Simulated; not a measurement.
# A SrO/KF heterostructure: alignment and tunnelling, part 2 of 5

Is the second crystal in SrO/KF a barrier for electrons, for holes, or both? The lead is SrO rock salt(001) and the layer set into it KF rock salt(001), on a common net of side 3.677 Å (+0.0 % and -4.1 % against typed lattice constants near PBE's). Layer spacings come from each crystal relaxed along the normal on that net, and the joins take the mean spacing. The first steps treat the bulk crystals alone. LDA has lattice constants of its own, so the true strain differs.

LDA DFT, plane waves, PAW files (the session's first sound run).

So far. Step 3 (The bulk crystal and its band edges, strain -0.0406 …): The searched edges give 6.28 eV, as on the mesh.

## 4. Relaxing along the normal, strain 0, crystal SrO rock salt(001)

System of this step: SrO. Symmetry: Fm-3m, No. 225, cubic system. The conventional cell has a = 5.200 Å, b = 5.200 Å, c = 5.200 Å, α = 90.00°, β = 90.00°, γ = 90.00°. O has 6 Sr at 2.60 Å nearest. Nearest to Sr lie 6 O at 2.60 Å. Farther neighbours and most contacts between anions are not listed.

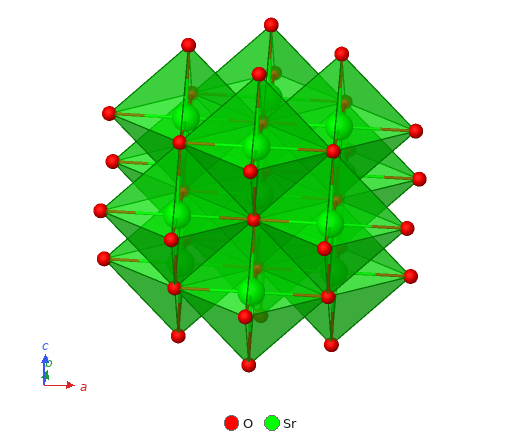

The cell of this step (oxygen red, strontium green). Some periodic images of atoms are drawn too.

The crystal is held to the common net and relaxed along the normal.

input.yaml reads:

```yaml
crystal:
  lattice:
    - [3.677, 0.0, 0.0]
    - [0.0, 3.677, 0.0]
    - [0.0, 0.0, 5.1999557118]
  atoms:
    - { symbol: O, position: [0.0, 0.0, 0.0] }
    - { symbol: Sr, position: [0.5, 0.5, 0.0] }
    - { symbol: O, position: [0.5, 0.5, 0.5] }
    - { symbol: Sr, position: [0.0, 0.0, 0.5] }
kpoints:
  mp_grid: { grid: [6, 6, 6] }
scf:
  occupations: { method: fixed }
  max_iter: 120
hamiltonian:
  xc: lda
output: {}
relax:
  f_tol: 0.01
  max_steps: 40
  cell: { fix: [a, b, angles] }
```

Run with:

```
> dft run input.yaml --threads 4 --pin off --max-ram 10240MiB --backend cpu --events-out ev --progress --plain --runs-dir out
```

Numbers of over 12 decimals in the logs are rounded to 6 here.

The program printed:

```text
[...]
Crystal: 4 atoms, lattice volume = 70.305 Å³
Basis set: ecut = 420 eV, 1393 PW (Γ)
Bands: 20, of which v1, the nominal top of the filled ones, is band 16 counted from 1 (15 counted from 0)
Symmetry: 32 space group operations
[...]
k-points: 40 of 216
[...]
SCF iter   1: F=—  HF=-8005.576480 eV  |F-HF|=—  |Δ(HF+E_count)|=         —  Δρ=1.61e-2  dr2=1.88e-1  ethr=1.77e-3  ⟨swp⟩=5.2  Hψ=3908  notcnv=0  defer=49
[...]
SCF iter   7: F=-8005.533353 eV  HF=-8005.533353 eV  |F-HF|=6.54e-10  |Δ(HF+E_count)|=   5.24e-8  Δρ=1.30e-6  dr2=7.75e-10  ethr=3.13e-10  ⟨swp⟩=5.0  Hψ=3111  notcnv=0
SCF 1 converged in 7 iterations: F = -8005.533353 eV  dr2 = 7.75e-10
[...]
relax step   1: F+E_penalty+E_count = -8005.53335348 eV  Δ(F+E_penalty+E_count) = +0.000e0 eV  max|allowed force component| = 3.979e-29 eV/Å  Δτ_max = 0.0000 Å  P = -6.919 GPa  Ω = 70.305 Å³  fix = [a, b, alpha, beta, gamma]  reactions: a -6.919, b -6.919 GPa  (7 SCF iters, dr2 threshold 1.00e-7 eV, accepted)
Crystal: 4 atoms, lattice volume = 66.878 Å³
Basis set: ecut = 420 eV, 1305 PW (Γ)
[...]
SCF iter   6: F=-8005.598257 eV  HF=-8005.598257 eV  |F-HF|=5.49e-8  |Δ(HF+E_count)|=   1.89e-8  Δρ=8.46e-6  dr2=6.34e-8  ethr=1.15e-9  ⟨swp⟩=3.1  Hψ=3521  notcnv=0
SCF 2 converged in 6 iterations: F = -8005.598257 eV  dr2 = 6.34e-8
relax step   2: F+E_penalty+E_count = -8005.59825718 eV  Δ(F+E_penalty+E_count) = -6.490e-2 eV  max|allowed force component| = 8.493e-30 eV/Å  Δτ_max = 0.0000 Å  P = -2.120 GPa  Ω = 66.878 Å³  energy of the carried Pulay correction = +1.072e-2 eV  fix = [a, b, alpha, beta, gamma]  reactions: a -4.617, b -4.617 GPa  (6 SCF iters, dr2 threshold 4.00e-7 eV, accepted)
Crystal: 4 atoms, lattice volume = 67.884 Å³
Basis set: ecut = 420 eV, 1329 PW (Γ)
[...]
SCF iter   5: F=-8005.601675 eV  HF=-8005.601675 eV  |F-HF|=4.13e-9  |Δ(HF+E_count)|=   3.47e-7  Δρ=1.47e-5  dr2=6.07e-8  ethr=1.25e-9  ⟨swp⟩=5.0  Hψ=3375  notcnv=0
SCF 3 converged in 5 iterations: F = -8005.601675 eV  dr2 = 6.07e-8
relax step   3: F+E_penalty+E_count = -8005.60167480 eV  Δ(F+E_penalty+E_count) = -3.418e-3 eV  max|allowed force component| = 1.880e-30 eV/Å  Δτ_max = 0.0000 Å  P = -3.782 GPa  Ω = 67.884 Å³  energy of the carried Pulay correction = +7.518e-3 eV  fix = [a, b, alpha, beta, gamma]  reactions: a -5.342, b -5.342 GPa  (5 SCF iters, dr2 threshold 4.00e-7 eV, accepted)
[...]
relax step   4: F+E_penalty+E_count = -8005.60268734 eV  Δ(F+E_penalty+E_count) = -1.013e-3 eV  max|allowed force component| = 4.172e-30 eV/Å  Δτ_max = 0.0000 Å  P = -3.489 GPa  Ω = 67.696 Å³  energy of the carried Pulay correction = +8.114e-3 eV  fix = [a, b, alpha, beta, gamma]  reactions: a -5.210, b -5.210 GPa  (4 SCF iters, dr2 threshold 4.00e-7 eV, accepted)
[...]
relax step   5: F+E_penalty+E_count = -8005.59660397 eV  Δ(F+E_penalty+E_count) = +6.083e-3 eV  max|allowed force component| = 2.095e-30 eV/Å  Δτ_max = 0.0000 Å  P = -3.636 GPa  Ω = 67.696 Å³  fix = [a, b, alpha, beta, gamma]  reactions: a -5.309, b -5.309 GPa  stress off target by 2.90e-1 GPa on what of the cell is left free  SCF on the basis re-selected at this cell (its energy is not comparable with the rows above)  (6 SCF iters)
[...]
relax step   6: F+E_penalty+E_count = -8005.59695900 eV  Δ(F+E_penalty+E_count) = -3.550e-4 eV  max|allowed force component| = 5.793e-31 eV/Å  Δτ_max = 0.0000 Å  P = -3.501 GPa  Ω = 67.610 Å³  energy of the carried Pulay correction = +2.768e-4 eV  fix = [a, b, alpha, beta, gamma]  reactions: a -5.250, b -5.250 GPa  (4 SCF iters, dr2 threshold 2.11e-7 eV, accepted)
[...]
SCF iter   1: F=—  HF=-8005.596654 eV  |F-HF|=—  |Δ(HF+E_count)|=         —  Δρ=1.50e-5  dr2=3.35e-8  ethr=7.68e-7  ⟨swp⟩=3.0  Hψ=6205  notcnv=0  defer=79
eigensolver tolerance schedule: the retry pair's looser diagonalisation over-reported the residual by 7342.04 of it (diagonalisation noise at an unbounded share of the residual, at the tolerance the schedule requests for it); recorded, not acted on — ethr = c·dr2/N_el stays at c = 1.0e-1
[...]
SCF iter   2: F=—  HF=-8005.596659 eV  |F-HF|=—  |Δ(HF+E_count)|=   5.20e-6  Δρ=6.96e-6  dr2=1.77e-8  ethr=1.05e-10  ⟨swp⟩=3.5  Hψ=2060  notcnv=0  defer=70
[...]
SCF iter   5: F=-8005.596659 eV  HF=-8005.596659 eV  |F-HF|=1.82e-12  |Δ(HF+E_count)|=  8.82e-11  Δρ=1.59e-7  dr2=5.31e-12  ethr=1.00e-12  ⟨swp⟩=4.9  Hψ=2969  notcnv=0
SCF 7 converged in 5 iterations: F = -8005.596659 eV  dr2 = 5.31e-12
relax step   7: F+E_penalty+E_count = -8005.59665939 eV  Δ(F+E_penalty+E_count) = +2.996e-4 eV  max|allowed force component| = 4.289e-30 eV/Å  Δτ_max = 0.0000 Å  P = -3.505 GPa  Ω = 67.610 Å³  fix = [a, b, alpha, beta, gamma]  reactions: a -5.251, b -5.251 GPa  stress off target by 1.14e-2 GPa on what of the cell is left free  SCF on the basis re-selected at this cell (its energy is not comparable with the rows above)  (5 SCF iters)
[...]
SCF converged after 5 iterations
Free energy (F): -8005.596659 eV
[...]
Internal energy: -8005.596659 eV  (E = F + TS)
E sigma→0 (E₀):  -8005.596659 eV
Fermi energy:    7.685008 eV
[...]
--- Stress (GPa, compression-positive) ---
       -5.251073      -0.000000       0.000000
       -0.000000      -5.251073       0.000000
        0.000000       0.000000      -0.011446
  P = ⅓ Tr σ = -3.5045 GPa (-35.045 kbar)
--- Relaxed structure (5 steps of the walk, 5 accepted, 2 SCFs on fresh bases) ---
[...]
cell:  # Å, volume = 67.6104 Å³
    - [3.677, 0, 0.0]
    - [0, 3.677, 0.0]
    - [0.0, 0.0, 5.000648]
  atoms:
    - { symbol: O, position: [0, 0, 0] }
    - { symbol: Sr, position: [0.5, 0.5, 0] }
    - { symbol: O, position: [0.5, 0.5, 0.5] }
    - { symbol: Sr, position: [0, 0, 0.5] }
```

Wall time 2.9 s (4 threads of Intel Xeon 6975P-C (Granite Rapids), shared host); peak memory 0.43 GiB; 9.3 s of CPU time.

The steps of the relaxation:

| step | energy less that of the first step (eV) | largest force component (eV/Å) | pressure (GPa) | volume (Å³) |
| --- | --- | --- | --- | --- |
| 1 | 0.0000 | 0.0000 | -6.92 | 70.31 |
| 2 | -0.0649 | 0.0000 | -2.12 | 66.88 |
| 3 | -0.0683 | 0.0000 | -3.78 | 67.88 |
| 4 | -0.0693 | 0.0000 | -3.49 | 67.70 |
| 5* | -0.0633 | 0.0000 | -3.64 | 67.70 |
| 6 | -0.0636 | 0.0000 | -3.50 | 67.61 |
| 7* | -0.0633 | 0.0000 | -3.50 | 67.61 |

Relaxation steps marked * repeat the geometry before them on a plane-wave basis chosen anew for their cell, so energy and pressure can jump there.

Forces are held to the 32 operations that the run works with; a distortion that breaks them can't arise in this run.

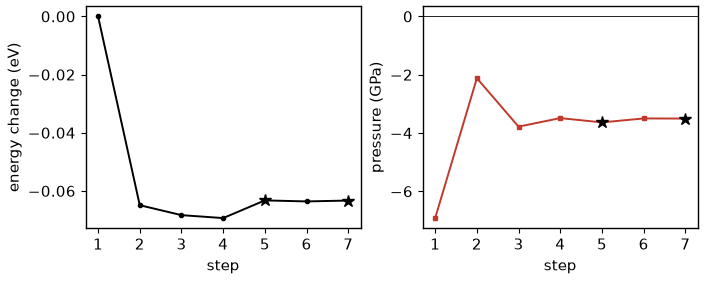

Energy and pressure along the relaxation. Stars mark steps on a basis chosen anew.

| cell as run | before | after | change |
| --- | --- | --- | --- |
| a (Å) | 3.677 | 3.677 | +0.0 % |
| b (Å) | 3.677 | 3.677 | +0.0 % |
| c (Å) | 5.200 | 5.001 | -3.8 % |
| volume (Å³/atom) | 17.58 | 16.90 | -3.8 % |

Final coordinates:

```xyz
4
Lattice="3.6770 0.0000 0.0000 0.0000 3.6770 0.0000 0.0000 0.0000 5.0006" Properties=species:S:1:pos:R:3 pbc="T T T"
O     0.0000    0.0000    0.0000
Sr    1.8385    1.8385    0.0000
O     1.8385    1.8385    2.5003
Sr    0.0000    0.0000    2.5003
```

This step gave:

| Item | Value |
| --- | --- |
| free energy | -8005.5967 eV |
| Fermi energy | 7.685 eV |
| pressure | -3.505 GPa |

## 5. Band edges, strain 0, crystal SrO rock salt(001)

The band edges of the next crystal.

input.yaml reads:

```yaml
crystal:
  lattice:
    - [3.677, 0.0, 0.0]
    - [0.0, 3.677, 0.0]
    - [0.0, 0.0, 5.0006480741]
  atoms:
    - { symbol: O, position: [0.0, 0.0, 0.0] }
    - { symbol: Sr, position: [0.5, 0.5, 0.0] }
    - { symbol: O, position: [0.5, 0.5, 0.5] }
    - { symbol: Sr, position: [0.0, 0.0, 0.5] }
kpoints:
  mp_grid: { grid: [8, 8, 6] }
  band_path: { path: [VBM, CBM], npoints: 24 }
scf:
  occupations: { method: fixed }
  max_iter: 120
hamiltonian:
  xc: lda
output:
  eigenvalues: true
checkpoint:
  write: SrO.run
  compress: false
  write_wavefunctions: false
```

The program printed:

```text
[...]
Crystal: 4 atoms, lattice volume = 67.610 Å³
Basis set: ecut = 420 eV, 1329 PW (Γ)
Bands: 20, of which v1, the nominal top of the filled ones, is band 16 counted from 1 (15 counted from 0)
Symmetry: 32 space group operations
[...]
k-points: 60 of 384
[...]
SCF iter   1: F=—  HF=-8005.639754 eV  |F-HF|=—  |Δ(HF+E_count)|=         —  Δρ=1.62e-2  dr2=1.81e-1  ethr=1.77e-3  ⟨swp⟩=5.2  Hψ=5974  notcnv=0  defer=79
[...]
SCF iter   7: F=-8005.596808 eV  HF=-8005.596808 eV  |F-HF|=2.21e-9  |Δ(HF+E_count)|=   6.05e-8  Δρ=2.13e-6  dr2=2.51e-9  ethr=3.13e-10  ⟨swp⟩=6.9  Hψ=5338  notcnv=0
SCF 1 converged in 7 iterations: F = -8005.596808 eV  dr2 = 2.51e-9
[...]
SCF converged after 7 iterations
Free energy (F): -8005.596808 eV
[...]
Internal energy: -8005.596808 eV  (E = F + TS)
E sigma→0 (E₀):  -8005.596808 eV
Fermi energy:    7.684943 eV
[...]
--- Band table (eV; the first three rows and the last of 60) ---
  k-point 0: bands = [... 12 lower, 7.4529, 7.5283, 7.5283, 7.6849, 10.6378, 11.3888, 13.6670, 13.6670]
  k-point 1: bands = [... 12 lower, 7.4289, 7.4289, 7.4832, 7.4832, 10.7784, 11.7445, 13.5577, 14.0005]
  k-point 2: bands = [... 12 lower, 7.3802, 7.3802, 7.4000, 7.4000, 11.1937, 12.4438, 12.7070, 14.1775]
  k-point 59: bands = [... 12 lower, 7.0543, 7.0543, 7.0543, 7.0543, 13.7316, 13.7316, 13.7316, 13.7316]
```

Elapsed: 1.7 s, on 4 threads; peak memory 0.41 GiB.

This step gave:

```
free energy         : -8005.5968 eV
gap on the k-mesh   : 2.953 eV
gap on path         : 2.953 eV, by band count; negative where bands overlap
edge places on path : 0, 0 1/A along the path
```

Levels at VBM (eV): -0.32, -0.23, -0.23, -0.16, -0.16, 0.00, 2.95, 3.70, 5.98, 5.98.

The searched edges give 2.95 eV, as on the mesh.

## 6. Transmission through the layer, stack SrO 7 / KF 1, barrier thickness 2.54 Å

This step: LDA DFT, plane waves, PAW files; ballistic transmission by layer matching, the first crystal as both leads.

System of this step: SrO (7) / KF (1). The cell holds 16 atoms: 7 O, 7 Sr, 1 F and 1 K. Its edges and angles: a = 3.677 Å, b = 3.677 Å, c = 20.077 Å, α = 90.0°, β = 90.0°, γ = 90.0°. Regions: 0: SrO, 14 atoms (7 O and 7 Sr); 1: KF, 2 atoms (1 F and 1 K). The structure's axis is c.

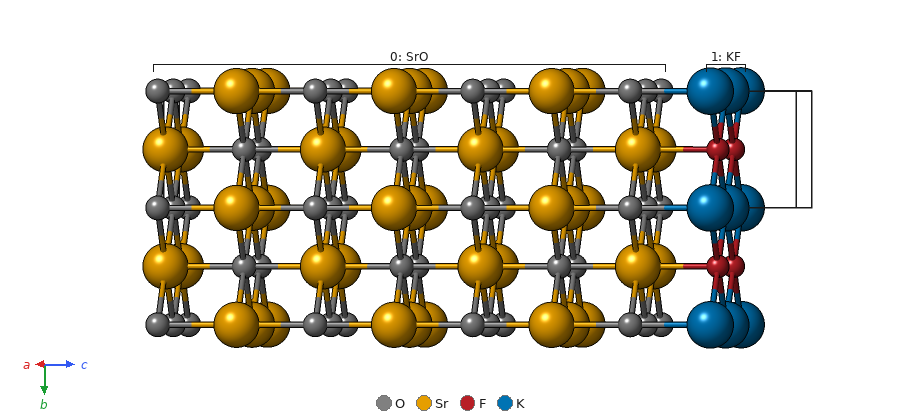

The cell of this step (oxygen grey, strontium orange, fluorine red, potassium blue). 2×2×1 cells are drawn. Some periodic images of atoms are drawn too.

The layer is set into the first crystal, whose middle serves as both leads. T(E) is solved over a window about the lead's gap, at the wavevectors (0, 0).

input.yaml reads:

```yaml
crystal:
  lattice:
    - [3.677, 0.0, 0.0]
    - [0.0, 3.677, 0.0]
    - [0.0, 0.0, 20.0771744054]
  atoms:
    - { symbol: O, position: [0.0, 0.0, 0.0] }
    - { symbol: Sr, position: [0.5, 0.5, 0.0] }
    - { symbol: O, position: [0.5, 0.5, 0.1245356536] }
    - { symbol: Sr, position: [0.0, 0.0, 0.1245356536] }
    - { symbol: O, position: [0.0, 0.0, 0.2490713072] }
    - { symbol: Sr, position: [0.5, 0.5, 0.2490713072] }
    - { symbol: O, position: [0.5, 0.5, 0.3736069608] }
    - { symbol: Sr, position: [0.0, 0.0, 0.3736069608] }
    - { symbol: O, position: [0.0, 0.0, 0.4981426144] }
    - { symbol: Sr, position: [0.5, 0.5, 0.4981426144] }
    - { symbol: O, position: [0.5, 0.5, 0.622678268] }
    - { symbol: Sr, position: [0.0, 0.0, 0.622678268] }
    - { symbol: O, position: [0.0, 0.0, 0.7472139216] }
    - { symbol: Sr, position: [0.5, 0.5, 0.7472139216] }
    - { symbol: F, position: [0.5, 0.5, 0.8736069608] }
    - { symbol: K, position: [0.0, 0.0, 0.8736069608] }
kpoints:
  mp_grid: { grid: [8, 8, 1] }
scf:
  occupations: { method: fixed }
  max_iter: 120
hamiltonian:
  xc: lda
output:
  eigenvalues: true
  transmission:
    leads: [[6, 8]]
    kpoints: [[0.0, 0.0]]
    e_range: [-1.5, 5.0]
    de: 0.08
  write_potential: true
  write_density: true
  volumetric_format: npy
```

The program printed:

```text
[...]
Crystal: 16 atoms, lattice volume = 271.450 Å³
Basis set: ecut = 420 eV, 5323 PW (Γ)
Bands: 80, of which v1, the nominal top of the filled ones, is band 64 counted from 1 (63 counted from 0)
Symmetry: 16 space group operations
[...]
k-points: 15 of 64
[...]
SCF iter   1: F=—  HF=-30312.183644 eV  |F-HF|=—  |Δ(HF+E_count)|=         —  Δρ=1.67e-2  dr2=7.55e-1  ethr=1.77e-3  ⟨swp⟩=6.6  Hψ=5142  notcnv=0  defer=186
[...]
SCF iter   9: F=-30312.014954 eV  HF=-30312.014954 eV  |F-HF|=1.66e-8  |Δ(HF+E_count)|=   1.31e-8  Δρ=2.78e-6  dr2=2.87e-8  ethr=7.81e-11  ⟨swp⟩=17.1  Hψ=6932  notcnv=0
SCF 1 converged in 9 iterations: F = -30312.014954 eV  dr2 = 2.87e-8
[...]
transmission: 5 of 38 steps passed
transmission: 13 of 38 steps passed
[...]
transmission: 38 of 38 steps passed
SCF converged after 9 iterations
Free energy (F): -30312.014954 eV
[...]
Internal energy: -30312.014954 eV  (E = F + TS)
E sigma→0 (E₀):  -30312.014954 eV
Fermi energy:    7.394651 eV
[...]
--- Band table (eV; the first three rows and the last of 15) ---
  k-point 0: bands = [... 60 lower, 7.2449, 7.2824, 7.2824, 7.3138, 10.3214, 10.5779, 10.8583, 10.9224, ... 12 higher]
  k-point 1: bands = [... 60 lower, 6.9826, 7.0895, 7.1272, 7.2865, 10.7380, 10.9814, 11.2395, 11.3847, ... 12 higher]
  k-point 2: bands = [... 60 lower, 6.7442, 6.7826, 6.8567, 7.2059, 11.8027, 12.0150, 12.2133, 12.3627, ... 12 higher]
  k-point 14: bands = [... 60 lower, 7.0458, 7.0905, 7.0905, 7.3947, 10.5392, 10.5392, 11.2458, 11.2458, ... 12 higher]
--- Transmission ---
  basis      : 121 plane waves across, 38 finite elements along
  points     : 1, as listed
  energies   : 82 from -1.500000 to 4.980000 eV about the Fermi level, 0.080000 eV apart; the leads are filled to 1.463386 eV, and channels, transmission and decay are at 1.460000 eV
  crystal 0  : O1Sr1, at the sites [6, 8], period 2.5003 Å, over 17.50 Å; its Hamiltonian steps by up to 4.7 meV
    offset         : up to 0.0000 Å between an atom of the period and one for which it stands
    channels       : 0.000000e0 a spin
    conductance    : none, the energies end too early or step too widely for 300 K: set another output.transmission.e_range or a lower de, or, where they end at an eighth of basis.ecutwfc, a higher one
    slowest decay  : 0.2597 /Å at (0.0000, 0.0000)
  junction   : crystal 0 to crystal 0, 8.53 to 26.10 Å
    transmission   : 0.000000e0 a spin
[...]
```

Run time: 7 s. Hardware: 4 threads; peak memory 0.88 GiB; 26 s of CPU time.

A gap read on the k-mesh alone can miss the band edges.

Numbers from this step:

| Quantity | Value |
| --- | --- |
| free energy | -30312.0150 eV |
| Fermi energy | 7.395 eV |
| gap on the k-mesh | 2.927 eV |
| potential step in the lower lead | 4.7 meV |
| slowest decay in the lead, at its filling level | 0.2597 Å⁻¹ |

One spin. The transmission, mean over the listed wavevectors by energy, zero at the highest filled level on the SCF mesh:

| energy (eV) | transmission, mean over the listed wavevectors |
| --- | --- |
| -1.500 | 0.0572 |
| -1.020 | 0.415 |
| -0.460 | 1.00 |
| 0.020 | 0 |
| 0.500 | 0 |
| 0.980 | 0 |
| 1.460 | 0 |
| 2.020 | 0 |
| 2.500 | 0 |
| 2.980 | 0.0244 |
| 3.460 | 0.137 |
| 4.020 | 1.20 |
| 4.500 | 1.27 |

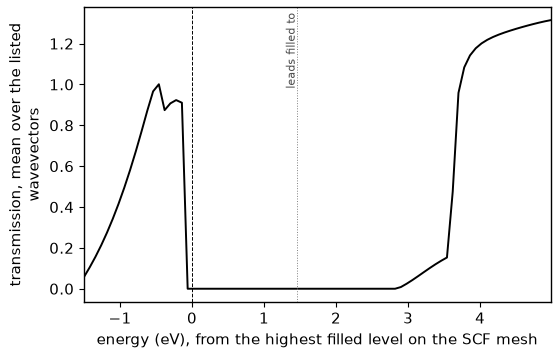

Transmission, mean over the listed wavevectors, plotted against energy.

Lower lead, k parallel (0, 0); values up to 1.5 1/Å, a degenerate pair printed once or twice; energies at which all values exceed this have no row. Table of Im kz of the slowest decaying states by energy, zero at the highest filled level on the SCF mesh:

| energy (eV) | decay 1 (Å⁻¹) | decay 2 (Å⁻¹) | decay 3 (Å⁻¹) | decay 4 (Å⁻¹) |
| --- | --- | --- | --- | --- |
| -1.500 | 0.771 | 1.13 | 1.38 | - |
| -1.020 | 0.638 | 1.07 | 1.33 | - |
| -0.460 | 0.199 | 0.989 | 1.26 | - |
| 0.020 | 0.0953 | 0.230 | 0.389 | 0.563 |
| 0.500 | 0.194 | 0.313 | 0.510 | 0.718 |
| 0.980 | 0.238 | 0.365 | 0.552 | 0.750 |
| 1.460 | 0.260 | 0.402 | 0.567 | 0.649 |
| 2.020 | 0.266 | 0.434 | 0.505 | 0.564 |
| 2.500 | 0.253 | 0.330 | 0.453 | 0.550 |
| 2.980 | 0.216 | 0.468 | 0.527 | 0.780 |
| 3.460 | 0.118 | 0.478 | 0.496 | 0.700 |
| 4.020 | 0.448 | 0.484 | 0.613 | 0.938 |
| 4.500 | 0.396 | 0.486 | 0.549 | 0.939 |

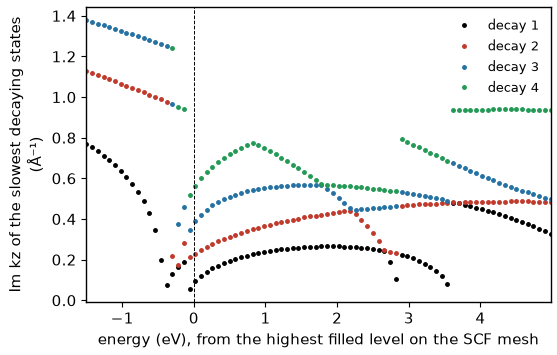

Im kz of the slowest decaying states, plotted against energy.

Lower lead, k parallel (0, 0). The Re kz of states that move upwards by energy, zero at the highest filled level on the SCF mesh:

| energy (eV) | channel 1 (Å⁻¹) | channel 2 (Å⁻¹) | channel 3 (Å⁻¹) | channel 4 = channel 5 (Å⁻¹) |
| --- | --- | --- | --- | --- |
| -1.500 | -0.501 | 0.740 | - | - |
| -1.020 | -0.329 | 0.937 | - | - |
| -0.460 | -0.179 | 1.19 | - | - |
| 0.020 | - | - | - | - |
| 0.500 | - | - | - | - |
| 0.980 | - | - | - | - |
| 1.460 | - | - | - | - |
| 2.020 | - | - | - | - |
| 2.500 | - | - | - | - |
| 2.980 | -1.06 | - | - | - |
| 3.460 | -0.819 | - | - | - |
| 4.020 | -0.643 | 0.229 | - | - |
| 4.500 | -0.519 | 0.374 | - | - |

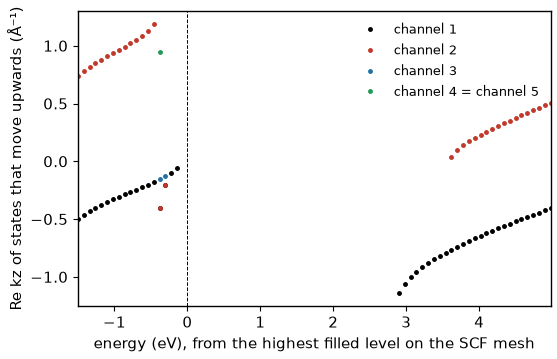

Re kz of states that move upwards against energy.

At the listed wavevectors the lead's channels close after -0.14 eV and open again at +2.90 eV (grid energies). At +3.10 eV, 0.2 eV over the upper of these grid energies, the mean transmission is 0.052, and at -0.34 eV it is 0.89. In the worse lead the potential repeats within 4.7 meV, which the program lets pass.

(Continued in part 3 of 5.)

[Logs are printed without paths, hosts, clocks, repeated set-up lines and the standing remarks that a program may print on its own settings, such as how far it seeks lower states.]

[Hosts, paths, dates, database ids (printed as entryN), source tags and the programs' standing remarks are cut or masked in the printed files.]
